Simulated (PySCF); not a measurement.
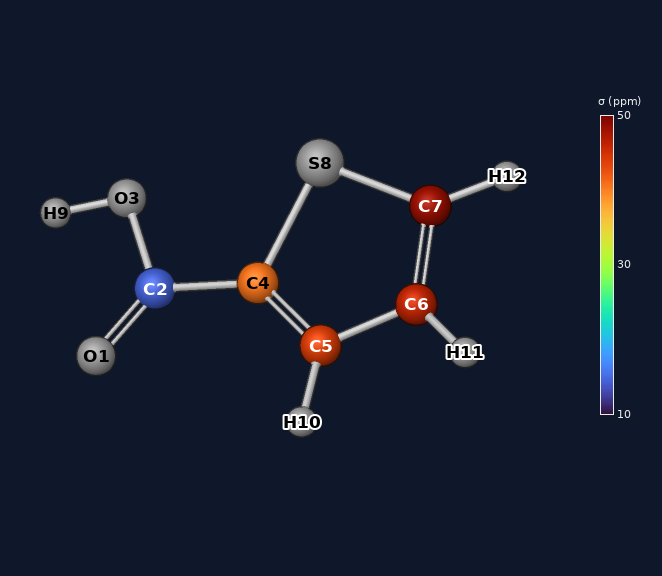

Atoms are coloured by their isotropic NMR shieldings (C only, the others grey). Geometry: a frame of a GFN2-xTB molecular-dynamics simulation, not a minimum. Level of theory: GIAO PBE0/pcSseg-1 NMR shielding, non-relativistic, gas phase (PySCF 2.14.0).

### Which C atom is the most shielded (lowest chemical shift)?

C7 (48.2 ppm).

### Which C atom is the least shielded (highest chemical shift)?

C2 (14.6 ppm).

### How wide is the range of C shifts?

33.6 ppm.

List the isotropic NMR shieldings of the C atoms.

```json
{"atom": "C2", "σ (ppm)": "14.6"}
{"atom": "C4", "σ (ppm)": "40.6"}
{"atom": "C5", "σ (ppm)": "43.8"}
{"atom": "C6", "σ (ppm)": "45.9"}
{"atom": "C7", "σ (ppm)": "48.2"}
```

Cost: the PBE0/pcSseg-1 NMR shielding run behind this (12 atoms in its input) took 55 s of wall time on one thread (processor not recorded).
